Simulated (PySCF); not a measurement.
# C₃H₈SSi: NMR shifts at several levels of theory

Aim: compute the NMR shifts of C₃H₈SSi (`[SiH3]SC1CC1`) at several levels, and see how far they spread and what each costs.

The runs use PySCF 2.14.0, with density-fitted response routines of our own; the level of theory stands in each step. All values are computed, except where a source is named. Atoms are numbered from 0 throughout.

**1. The molecule as given**

13 atoms, charge 0, multiplicity 1; geometry from: GFN2-xTB. The atoms were then displaced at random by about 0.01 Å, so the start is not that level's minimum.

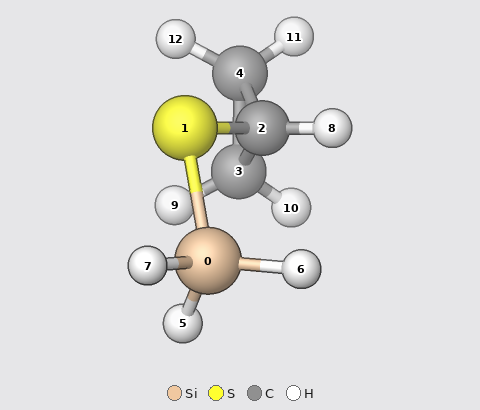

The starting geometry (silicon light orange, sulfur yellow, carbon grey, hydrogen white), atoms numbered.

**2. Relaxing the molecule at PBE0-D3(BJ)/def2-SVP**

What the job is given:

```
{"job": {"xc": "PBE0", "basis": "def2-SVP", "d3": "d3bj", "grid": 1, "shake": 0.01, "kind": "geom"}, "charge": 0, "multiplicity": 1}
Si    -2.337340     0.225820     0.248730
S     -0.571090     1.417010     0.302480
C      0.629980     0.094920     0.436030
C      1.056880    -0.690350    -0.773120
C      1.987320     0.285970    -0.198140
H     -2.307190    -0.608510    -0.931970
H     -2.397130    -0.559550     1.458590
H     -3.393340     1.254190     0.169190
H      0.591380    -0.399040     1.420360
H      0.544320    -0.437600    -1.693370
H      1.208890    -1.751390    -0.642280
H      2.865860    -0.071880     0.344100
H      2.127280     1.223520    -0.734680
```

On the command line:

```sh
$ OMP_NUM_THREADS=1 python probes_run.py task.json out
```

The driver reads the jobs from task.json and runs them one after another.

The log of the run:

```text
step   0  E = -806.09852962  max force = 0.021614
step   1  E = -806.10294575  max force = 0.002126
step   2  E = -806.10300639  max force = 0.000725
step   3  E = -806.10302484  max force = 0.000498
step   4  E = -806.10302885  max force = 0.000469
step   5  E = -806.10303102  max force = 0.000261
optimisation converged
```

It took 29 s on 1 thread of Arm Neoverse V1, shared host; peak memory 0.52 GiB.

Relaxation path:

```tsv
step	energy from step 0 (eV)	largest force component (eV/Å)
0	0.0000	1.1114
1	-0.1202	0.1093
2	-0.1218	0.0373
3	-0.1223	0.0256
4	-0.1224	0.0241
5	-0.1225	0.0134
```

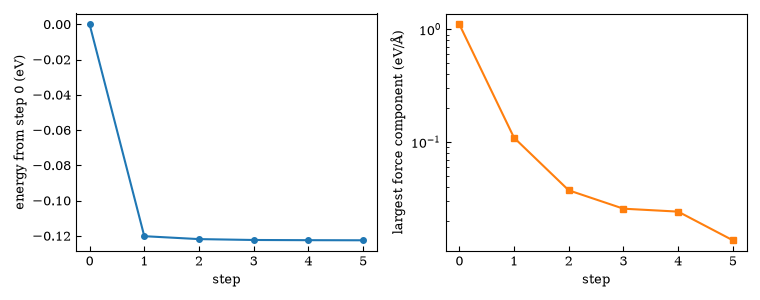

Energy and force, step by step.

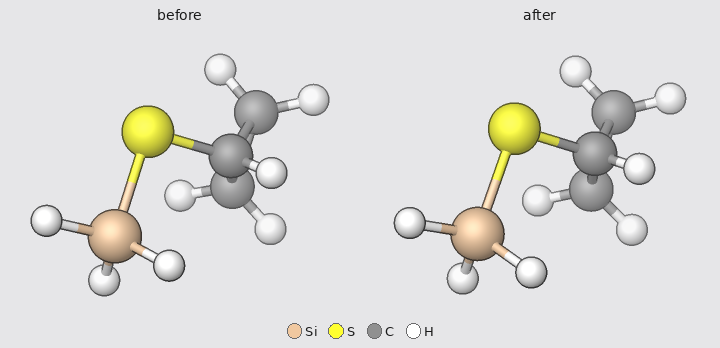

The geometry before (left) and after (right).

Close pairs (by a distance rule), those that changed most:

```tsv
bond	before (Å)	after (Å)	change (Å)
Si0–H6	1.444	1.495	+0.051
Si0–H5	1.446	1.495	+0.049
C3–C4	1.466	1.497	+0.031
Si0–H7	1.476	1.491	+0.015
C3–H10	1.080	1.094	+0.014
Si0–S1	2.131	2.144	+0.013
C2–C4	1.510	1.499	-0.011
C3–H9	1.083	1.093	+0.010
```

The end geometry stands in the next job.

```tsv
at the end point	value
point group (found at 0.08 Å tolerance)	C1
rotational constants (GHz, main isotopes)	6.590, 1.885, 1.589
dipole moment (D)	1.55
```

**3. NMR shieldings: PBE0/pcSseg-1**

What the job is given:

```
{"job": {"kind": "nmr", "xc": "PBE0", "basis": "pcSseg-1", "pop": false}, "charge": 0, "multiplicity": 1}
Si    -2.343524     0.260019     0.347049
S     -0.561298     1.441331     0.505689
C      0.650348     0.110168     0.533685
C      0.939503    -0.694415    -0.701608
C      1.931699     0.316815    -0.216974
H     -2.348500    -0.552040    -0.907821
H     -2.486186    -0.668761     1.509553
H     -3.477028     1.229242     0.329761
H      0.715108    -0.404435     1.497782
H      0.368396    -0.453410    -1.602150
H      1.163790    -1.756923    -0.572988
H      2.854892    -0.029817     0.254776
H      2.031847     1.243144    -0.788890
```

With the program's defaults for keys left out, this is: GIAO PBE0/pcSseg-1 NMR shielding, non-relativistic, gas phase.

The log of the run:

```text
coarse grid: 11472 points
cycle   1  E = -806.2933404824  dE =  4.178e-01  |g| = 2.782e-01  |ddm| = 3.197e+00
cycle   2  E = -806.2919053530  dE =  1.435e-03  |g| = 3.009e-01  |ddm| = 6.312e-01
cycle   3  E = -806.3160314928  dE = -2.413e-02  |g| = 2.905e-02  |ddm| = 3.397e-01
cycle   4  E = -806.3161912664  dE = -1.598e-04  |g| = 1.477e-02  |ddm| = 5.212e-02
cycle   5  E = -806.3162450471  dE = -5.378e-05  |g| = 4.417e-03  |ddm| = 2.109e-02
cycle   6  E = -806.3162492401  dE = -4.193e-06  |g| = 1.182e-03  |ddm| = 4.732e-03
final grid: 100272 points
cycle   7  E = -806.3480369049  dE = -2.073e-05  |g| = 7.024e-03  |ddm| = 2.245e-02
cycle   8  E = -806.3480284806  dE =  8.424e-06  |g| = 9.029e-03  |ddm| = 1.521e-02
cycle   9  E = -806.3480490765  dE = -2.060e-05  |g| = 4.930e-04  |ddm| = 9.169e-03
cycle  10  E = -806.3480491290  dE = -5.246e-08  |g| = 2.079e-04  |ddm| = 7.931e-04
cycle  11  E = -806.3480491398  dE = -1.078e-08  |g| = 3.761e-05  |ddm| = 2.219e-04
cycle  12  E = -806.3480491401  dE = -3.356e-10  |g| = 8.631e-06  |ddm| = 4.815e-05
converged SCF energy = -806.3480491401

GIAO shielding tensors (ppm)
atom      isotropic    diamagn.    paramagn.     s11        s22        s33       span
  0 Si     404.500     878.677    -474.177    352.242    396.954    464.305    112.064
  1 S      637.012    1057.745    -420.732    452.542    566.648    891.847    439.305
  2 C      170.780     252.795     -82.015    142.598    149.896    219.846     77.248
  3 C      173.214     251.541     -78.327    134.268    173.769    211.605     77.337
  4 C      172.742     254.317     -81.575    139.087    171.482    207.657     68.570
  5 H       26.704      28.934      -2.230     22.630     25.777     31.704      9.073
  6 H       26.716      28.447      -1.731     23.076     24.635     32.438      9.363
  7 H       26.785      27.700      -0.915     23.347     24.131     32.878      9.531
  8 H       29.712      31.915      -2.204     21.655     27.773     39.706     18.051
  9 H       30.847      31.229      -0.382     25.853     28.433     38.256     12.402
 10 H       30.511      30.779      -0.268     25.093     25.786     40.654     15.561
 11 H       30.390      30.192       0.198     24.417     25.909     40.845     16.428
 12 H       30.614      30.845      -0.232     24.595     28.650     38.596     14.001
```

It took 9.4 s on 1 thread of Arm Neoverse V1, shared host; peak memory 0.75 GiB.

Shifts follow as δ = σ(reference) − σ, with reference shieldings (ppm) from runs at the same level and on the same kind of geometry: 1H TMS 31.27, 13C TMS 184.4, 29Si TMS 352.0, 33S CS2 496. The references are single molecules in the gas phase. Atoms listed in one row are averaged.

```tsv
atoms	environment	σ (ppm)	δ (ppm)	δ scaled to CDCl3
C2	three-membered-ring carbon	170.8	13.6	9.2
C3, C4	three-membered-ring carbon	173.0	11.4	10.6
H5, H6, H7	hydrogen on a silicon bonded to S	26.74	4.53	–
H8	hydrogen on a three-membered-ring carbon	29.71	1.56	1.69
H10, H11	hydrogen on a three-membered-ring carbon	30.45	0.82	0.99
H9, H12	hydrogen on a three-membered-ring carbon	30.73	0.54	0.72
Si0	silicon bonded to S, 3 H	404.5	-52.5	–
S1	sulfur bonded to C, Si	637	-141	–
```

The scaled column applies a straight-line fit of computed shieldings to shifts measured in CDCl3, with any fitted terms for Cl, Br or S neighbours (root-mean-square error 0.21 ppm for H, 2.0 ppm for C).

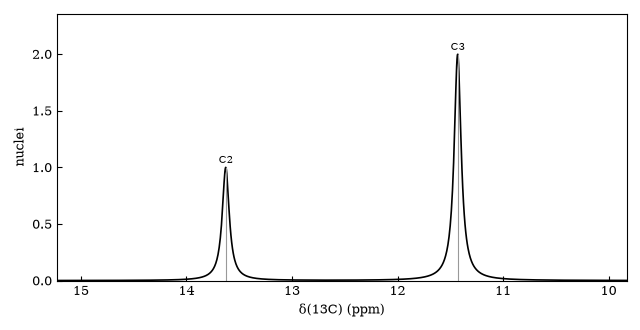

13C lines at the computed shifts, without couplings. Lines are broadened to a width of 0.08 ppm (Lorentzian).

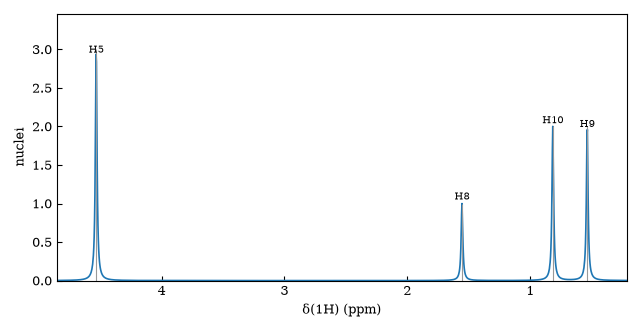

1H lines at the computed shifts, without couplings. Lines are broadened to a width of 0.02 ppm (Lorentzian).

Ring of atoms C2, C3, C4: NICS(0) -43.8, NICS(1) -8.7, NICS(1)zz -22.2 ppm (means of both faces).

In rings of three or four atoms NICS is ruled by the nearby σ bonds, so it says little on aromaticity.

**4. Nuclear shieldings: mPW1PW91/pcSseg-1**

Settings changed since step 3:

```diff
@@ -1,2 +1,2 @@
-{"job": {"kind": "nmr", "xc": "PBE0", "basis": "pcSseg-1", "pop": false}, "charge": 0, "multiplicity": 1}
+{"job": {"kind": "nmr", "xc": "mPW1PW91", "basis": "pcSseg-1", "pop": false}, "charge": 0, "multiplicity": 1}
 Si    -2.343524     0.260019     0.347049
```

Level: GIAO mPW1PW91/pcSseg-1 NMR shielding, non-relativistic, gas phase.

The log of the run:

```text
coarse grid: 11472 points
cycle   1  E = -806.7070329677  dE =  4.165e-01  |g| = 2.799e-01  |ddm| = 3.196e+00
cycle   2  E = -806.7058329409  dE =  1.200e-03  |g| = 3.026e-01  |ddm| = 6.422e-01
cycle   3  E = -806.7302693104  dE = -2.444e-02  |g| = 2.821e-02  |ddm| = 3.438e-01
cycle   4  E = -806.7304186834  dE = -1.494e-04  |g| = 1.491e-02  |ddm| = 5.180e-02
cycle   5  E = -806.7304736364  dE = -5.495e-05  |g| = 4.381e-03  |ddm| = 2.113e-02
cycle   6  E = -806.7304777857  dE = -4.149e-06  |g| = 1.170e-03  |ddm| = 4.697e-03
final grid: 100272 points
cycle   7  E = -806.7615148355  dE = -2.295e-05  |g| = 4.834e-03  |ddm| = 1.986e-02
cycle   8  E = -806.7615112859  dE =  3.550e-06  |g| = 6.078e-03  |ddm| = 1.037e-02
cycle   9  E = -806.7615205628  dE = -9.277e-06  |g| = 3.019e-04  |ddm| = 6.122e-03
cycle  10  E = -806.7615205795  dE = -1.669e-08  |g| = 1.706e-04  |ddm| = 5.506e-04
cycle  11  E = -806.7615205867  dE = -7.223e-09  |g| = 3.629e-05  |ddm| = 1.895e-04
cycle  12  E = -806.7615205870  dE = -3.031e-10  |g| = 5.528e-06  |ddm| = 3.706e-05
converged SCF energy = -806.7615205870

GIAO shielding tensors (ppm)
atom      isotropic    diamagn.    paramagn.     s11        s22        s33       span
  0 Si     402.096     878.745    -476.649    350.187    394.951    461.151    110.964
  1 S      633.886    1057.987    -424.101    449.711    563.241    888.706    438.995
  2 C      169.932     253.010     -83.078    141.709    149.127    218.960     77.251
  3 C      172.215     251.583     -79.367    133.361    172.649    210.636     77.275
  4 C      171.788     254.299     -82.511    138.096    170.440    206.828     68.732
  5 H       26.789      29.033      -2.244     22.728     25.868     31.772      9.045
  6 H       26.800      28.534      -1.734     23.175     24.727     32.498      9.322
  7 H       26.877      27.758      -0.881     23.446     24.229     32.957      9.511
  8 H       29.772      32.001      -2.229     21.747     27.853     39.716     17.970
  9 H       30.887      31.305      -0.417     25.908     28.516     38.238     12.329
 10 H       30.562      30.842      -0.279     25.175     25.877     40.635     15.459
 11 H       30.442      30.230       0.212     24.502     26.000     40.824     16.322
 12 H       30.661      30.887      -0.226     24.667     28.725     38.589     13.922
```

Run time: 9.5 s. Hardware: 1 thread of Arm Neoverse V1, shared host; peak memory 0.75 GiB.

This run: δ C2 13.6, C3 11.5, Si0 -51.3, S1 -141, H5 4.49, H8 1.54 ppm (means over like atoms).

**5. NMR shieldings: WP04/pcSseg-1**

Settings changed since step 4:

```diff
@@ -1,2 +1,2 @@
-{"job": {"kind": "nmr", "xc": "mPW1PW91", "basis": "pcSseg-1", "pop": false}, "charge": 0, "multiplicity": 1}
+{"job": {"kind": "nmr", "xc": "WP04", "basis": "pcSseg-1", "pop": false}, "charge": 0, "multiplicity": 1}
 Si    -2.343524     0.260019     0.347049
```

With the program's defaults for keys left out, this is: GIAO WP04/pcSseg-1 NMR shielding, non-relativistic, gas phase.

The log of the run:

```text
coarse grid: 11472 points
cycle   1  E = -816.9273597931  dE =  3.154e-01  |g| = 5.128e-01  |ddm| = 3.271e+00
cycle   2  E = -816.8896452766  dE =  3.771e-02  |g| = 6.240e-01  |ddm| = 1.154e+00
cycle   3  E = -816.9919574122  dE = -1.023e-01  |g| = 7.933e-02  |ddm| = 7.113e-01
cycle   4  E = -816.9933475302  dE = -1.390e-03  |g| = 3.097e-02  |ddm| = 1.235e-01
cycle   5  E = -816.9935770364  dE = -2.295e-04  |g| = 9.085e-03  |ddm| = 3.616e-02
cycle   6  E = -816.9935958723  dE = -1.884e-05  |g| = 2.306e-03  |ddm| = 1.023e-02
cycle   7  E = -816.9935974101  dE = -1.538e-06  |g| = 4.381e-04  |ddm| = 3.086e-03
final grid: 100272 points
cycle   8  E = -817.0362278445  dE = -3.474e-05  |g| = 6.255e-03  |ddm| = 2.241e-02
cycle   9  E = -817.0362168888  dE =  1.096e-05  |g| = 9.026e-03  |ddm| = 1.247e-02
cycle  10  E = -817.0362377282  dE = -2.084e-05  |g| = 7.418e-04  |ddm| = 8.339e-03
cycle  11  E = -817.0362378622  dE = -1.340e-07  |g| = 2.666e-04  |ddm| = 1.122e-03
cycle  12  E = -817.0362378779  dE = -1.567e-08  |g| = 8.152e-05  |ddm| = 2.622e-04
cycle  13  E = -817.0362378797  dE = -1.744e-09  |g| = 1.499e-05  |ddm| = 1.137e-04
cycle  14  E = -817.0362378797  dE = -5.798e-11  |g| = 3.009e-06  |ddm| = 1.960e-05
converged SCF energy = -817.0362378797

GIAO shielding tensors (ppm)
atom      isotropic    diamagn.    paramagn.     s11        s22        s33       span
  0 Si     384.162     880.860    -496.698    333.988    379.337    439.162    105.174
  1 S      575.565    1062.257    -486.692    392.356    499.699    834.640    442.285
  2 C      155.065     254.741     -99.676    123.944    134.796    206.454     82.511
  3 C      159.808     253.482     -93.674    121.562    159.218    198.644     77.083
  4 C      159.816     255.767     -95.951    125.836    157.767    195.844     70.008
  5 H       27.627      30.406      -2.779     23.790     26.703     32.387      8.597
  6 H       27.620      29.639      -2.020     24.224     25.618     33.017      8.793
  7 H       27.769      28.355      -0.586     24.504     25.192     33.611      9.106
  8 H       30.001      32.941      -2.940     22.478     28.371     39.153     16.675
  9 H       31.050      32.592      -1.542     26.320     29.088     37.741     11.421
 10 H       30.820      31.448      -0.628     25.783     26.656     40.022     14.239
 11 H       30.731      30.222       0.509     25.192     26.785     40.217     15.025
 12 H       30.886      31.447      -0.561     25.221     29.281     38.156     12.935
```

Wall time 9.9 s (1 thread of Arm Neoverse V1, shared host); peak memory 0.75 GiB.

In short: δ C2 17.4, C3 12.6, Si0 -45.5, S1 -113, H5 3.89, H8 1.56 ppm (means over like atoms).

**6. NMR shieldings: B97-2/pcSseg-1**

Settings changed since step 5:

```diff
@@ -1,2 +1,2 @@
-{"job": {"kind": "nmr", "xc": "WP04", "basis": "pcSseg-1", "pop": false}, "charge": 0, "multiplicity": 1}
+{"job": {"kind": "nmr", "xc": "B97-2", "basis": "pcSseg-1", "pop": false}, "charge": 0, "multiplicity": 1}
 Si    -2.343524     0.260019     0.347049
```

With the program's defaults for keys left out, this is: GIAO B97-2/pcSseg-1 NMR shielding, non-relativistic, gas phase.

The log of the run:

```text
coarse grid: 11472 points
cycle   1  E = -806.7073883514  dE =  3.914e-01  |g| = 2.838e-01  |ddm| = 3.203e+00
cycle   2  E = -806.7036811682  dE =  3.707e-03  |g| = 3.218e-01  |ddm| = 6.849e-01
cycle   3  E = -806.7316540006  dE = -2.797e-02  |g| = 2.844e-02  |ddm| = 3.713e-01
cycle   4  E = -806.7318036868  dE = -1.497e-04  |g| = 1.664e-02  |ddm| = 5.686e-02
cycle   5  E = -806.7318730230  dE = -6.934e-05  |g| = 4.310e-03  |ddm| = 2.244e-02
cycle   6  E = -806.7318771639  dE = -4.141e-06  |g| = 1.242e-03  |ddm| = 4.933e-03
final grid: 100272 points
cycle   7  E = -806.7565181679  dE = -4.202e-05  |g| = 3.481e-03  |ddm| = 2.090e-02
cycle   8  E = -806.7565178435  dE =  3.244e-07  |g| = 2.641e-03  |ddm| = 4.423e-03
cycle   9  E = -806.7565192167  dE = -1.373e-06  |g| = 1.064e-03  |ddm| = 3.322e-03
cycle  10  E = -806.7565194846  dE = -2.679e-07  |g| = 1.131e-04  |ddm| = 9.883e-04
cycle  11  E = -806.7565194877  dE = -3.127e-09  |g| = 4.889e-05  |ddm| = 1.883e-04
cycle  12  E = -806.7565194883  dE = -5.930e-10  |g| = 7.986e-06  |ddm| = 5.020e-05
converged SCF energy = -806.7565194883

GIAO shielding tensors (ppm)
atom      isotropic    diamagn.    paramagn.     s11        s22        s33       span
  0 Si     408.389     878.807    -470.418    357.399    401.658    466.110    108.711
  1 S      634.138    1058.382    -424.244    452.831    563.160    886.422    433.591
  2 C      169.817     252.895     -83.078    141.867    148.813    218.772     76.905
  3 C      172.508     251.652     -79.144    134.342    172.533    210.650     76.308
  4 C      172.101     254.289     -82.188    138.940    170.443    206.920     67.981
  5 H       26.894      29.213      -2.319     22.866     25.973     31.843      8.978
  6 H       26.905      28.688      -1.782     23.311     24.841     32.564      9.252
  7 H       26.993      27.880      -0.887     23.589     24.359     33.031      9.441
  8 H       29.815      32.105      -2.290     21.817     27.939     39.689     17.872
  9 H       30.943      31.484      -0.541     25.990     28.619     38.219     12.229
 10 H       30.622      30.928      -0.306     25.259     26.002     40.605     15.346
 11 H       30.508      30.241       0.267     24.596     26.132     40.797     16.201
 12 H       30.725      30.987      -0.261     24.760     28.844     38.572     13.812
```

Wall time 9.4 s (1 thread of Arm Neoverse V1, shared host); peak memory 0.75 GiB.

This run: δ C2 13.9, C3 11.4, Si0 -51.0, S1 -134, H5 4.44, H8 1.56 ppm (means over like atoms).

**7. Nuclear shieldings: BHandHLYP/pcSseg-1**

Settings changed since step 6:

```diff
@@ -1,2 +1,2 @@
-{"job": {"kind": "nmr", "xc": "B97-2", "basis": "pcSseg-1", "pop": false}, "charge": 0, "multiplicity": 1}
+{"job": {"kind": "nmr", "xc": "BHandHLYP", "basis": "pcSseg-1", "pop": false}, "charge": 0, "multiplicity": 1}
 Si    -2.343524     0.260019     0.347049
```

With the program's defaults for keys left out, this is: GIAO BHandHLYP/pcSseg-1 NMR shielding, non-relativistic, gas phase.

The log of the run:

```text
coarse grid: 11472 points
cycle   1  E = -806.6171145414  dE =  5.431e-01  |g| = 2.743e-01  |ddm| = 3.147e+00
cycle   2  E = -806.6346178211  dE = -1.750e-02  |g| = 1.825e-01  |ddm| = 5.319e-01
cycle   3  E = -806.6430969107  dE = -8.479e-03  |g| = 3.685e-02  |ddm| = 2.511e-01
cycle   4  E = -806.6434396211  dE = -3.427e-04  |g| = 1.054e-02  |ddm| = 4.406e-02
cycle   5  E = -806.6434659515  dE = -2.633e-05  |g| = 3.180e-03  |ddm| = 1.317e-02
cycle   6  E = -806.6434685328  dE = -2.581e-06  |g| = 6.848e-04  |ddm| = 3.927e-03
final grid: 100272 points
cycle   7  E = -806.6671422328  dE = -9.842e-06  |g| = 2.637e-03  |ddm| = 8.727e-03
cycle   8  E = -806.6671423372  dE = -1.043e-07  |g| = 2.616e-03  |ddm| = 4.528e-03
cycle   9  E = -806.6671440546  dE = -1.717e-06  |g| = 1.977e-04  |ddm| = 2.355e-03
cycle  10  E = -806.6671440631  dE = -8.461e-09  |g| = 9.534e-05  |ddm| = 3.082e-04
cycle  11  E = -806.6671440653  dE = -2.183e-09  |g| = 2.064e-05  |ddm| = 1.096e-04
cycle  12  E = -806.6671440654  dE = -1.141e-10  |g| = 4.010e-06  |ddm| = 2.726e-05
converged SCF energy = -806.6671440654

GIAO shielding tensors (ppm)
atom      isotropic    diamagn.    paramagn.     s11        s22        s33       span
  0 Si     409.857     877.411    -467.553    361.314    402.662    465.596    104.282
  1 S      641.883    1057.862    -415.979    452.929    578.136    894.584    441.655
  2 C      172.998     252.335     -79.337    143.759    152.272    222.964     79.205
  3 C      173.973     251.203     -77.230    134.408    173.887    213.625     79.217
  4 C      173.856     253.820     -79.964    139.153    171.943    210.471     71.318
  5 H       27.093      29.204      -2.111     22.993     26.227     32.058      9.065
  6 H       27.098      28.694      -1.597     23.475     25.053     32.766      9.291
  7 H       27.172      27.887      -0.715     23.699     24.488     33.328      9.629
  8 H       30.022      32.127      -2.104     21.937     27.980     40.150     18.214
  9 H       31.037      31.491      -0.454     25.913     28.563     38.634     12.722
 10 H       30.715      30.950      -0.235     25.267     25.909     40.968     15.701
 11 H       30.600      30.293       0.307     24.579     26.042     41.178     16.599
 12 H       30.831      30.988      -0.157     24.699     28.759     39.035     14.336
```

Wall time 9.7 s (1 thread of Arm Neoverse V1, shared host); peak memory 0.75 GiB.

Key values: δ C2 11.0, C3 10.1, Si0 -51.4, S1 -149, H5 4.32, H8 1.42 ppm (means over like atoms).

**8. NMR shieldings: CAM-B3LYP/pcSseg-1**

Settings changed since step 7:

```diff
@@ -1,2 +1,2 @@
-{"job": {"kind": "nmr", "xc": "BHandHLYP", "basis": "pcSseg-1", "pop": false}, "charge": 0, "multiplicity": 1}
+{"job": {"kind": "nmr", "xc": "CAM-B3LYP", "basis": "pcSseg-1", "pop": false}, "charge": 0, "multiplicity": 1}
 Si    -2.343524     0.260019     0.347049
```

Level: GIAO CAM-B3LYP/pcSseg-1 NMR shielding, non-relativistic, gas phase.

The log of the run:

```text
coarse grid: 11472 points
cycle   1  E = -806.6367141445  dE =  5.170e-01  |g| = 2.776e-01  |ddm| = 3.155e+00
cycle   2  E = -806.6507121995  dE = -1.400e-02  |g| = 2.179e-01  |ddm| = 5.776e-01
cycle   3  E = -806.6622763204  dE = -1.156e-02  |g| = 2.893e-02  |ddm| = 2.565e-01
cycle   4  E = -806.6624710989  dE = -1.948e-04  |g| = 1.231e-02  |ddm| = 3.923e-02
cycle   5  E = -806.6625068776  dE = -3.578e-05  |g| = 3.864e-03  |ddm| = 1.545e-02
cycle   6  E = -806.6625106628  dE = -3.785e-06  |g| = 7.900e-04  |ddm| = 4.905e-03
final grid: 100272 points
cycle   7  E = -806.6993751776  dE = -1.652e-05  |g| = 3.283e-03  |ddm| = 1.002e-02
cycle   8  E = -806.6993751328  dE =  4.484e-08  |g| = 3.383e-03  |ddm| = 5.454e-03
cycle   9  E = -806.6993779497  dE = -2.817e-06  |g| = 2.518e-04  |ddm| = 2.841e-03
cycle  10  E = -806.6993779621  dE = -1.236e-08  |g| = 1.192e-04  |ddm| = 3.663e-04
cycle  11  E = -806.6993779653  dE = -3.240e-09  |g| = 2.827e-05  |ddm| = 1.326e-04
cycle  12  E = -806.6993779655  dE = -2.062e-10  |g| = 4.838e-06  |ddm| = 3.476e-05
converged SCF energy = -806.6993779655

GIAO shielding tensors (ppm)
atom      isotropic    diamagn.    paramagn.     s11        s22        s33       span
  0 Si     397.219     878.369    -481.150    345.518    388.459    457.680    112.162
  1 S      626.149    1058.202    -432.052    431.247    560.707    886.493    455.245
  2 C      169.997     252.506     -82.509    140.761    149.730    219.500     78.739
  3 C      171.594     251.252     -79.659    131.896    172.246    210.638     78.743
  4 C      171.435     253.656     -82.221    136.914    170.139    207.252     70.339
  5 H       26.880      29.191      -2.312     22.827     26.011     31.801      8.974
  6 H       26.890      28.649      -1.760     23.288     24.861     32.520      9.231
  7 H       26.954      27.760      -0.807     23.538     24.305     33.019      9.481
  8 H       29.858      32.114      -2.256     21.886     27.944     39.744     17.858
  9 H       30.906      31.556      -0.649     25.934     28.499     38.286     12.352
 10 H       30.584      30.892      -0.308     25.231     25.898     40.623     15.392
 11 H       30.470      30.126       0.344     24.555     26.026     40.830     16.275
 12 H       30.702      30.937      -0.234     24.695     28.730     38.682     13.987
```

It took 14 s on 1 thread of Arm Neoverse V1, shared host; peak memory 0.75 GiB.

Key values: δ C2 12.4, C3 10.9, Si0 -53.8, S1 -139, H5 4.42, H8 1.47 ppm (means over like atoms).

(Part 1 of 2 ends here.)
